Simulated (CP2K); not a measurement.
# Carbonyl fluoride: bond lengths and angles

Carbonyl fluoride (COF₂), its geometry optimised with PBE in CP2K.

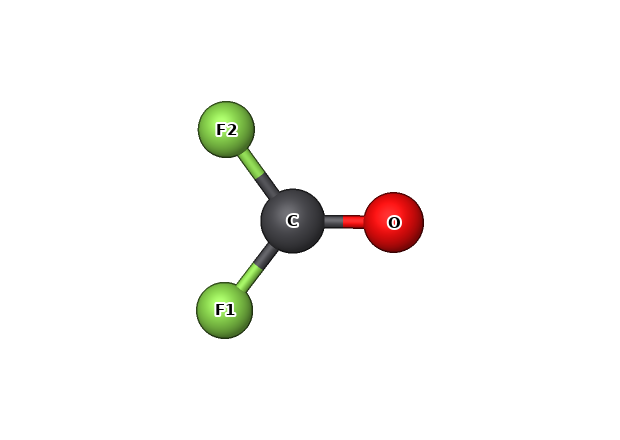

All atoms lie in one plane, to within 0.01 Å. Among the bonds the shortest is an O–C bond with 1.187 Å, the longest a C–F bond with 1.342 Å.

| bond | length (Å) |
| --- | --- |
| O–C | 1.187 |
| C–F1 | 1.342 |
| C–F2 | 1.342 |

| angle | degrees |
| --- | --- |
| O–C–F1 | 126.3 |
| O–C–F2 | 126.1 |
| F1–C–F2 | 107.6 |

Measured cost: 83 s on 2 threads of Arm Neoverse V1, shared host (CP2K, relaxation, PBE, CF2O, 4 atoms, basis TZV2P-MOLOPT).
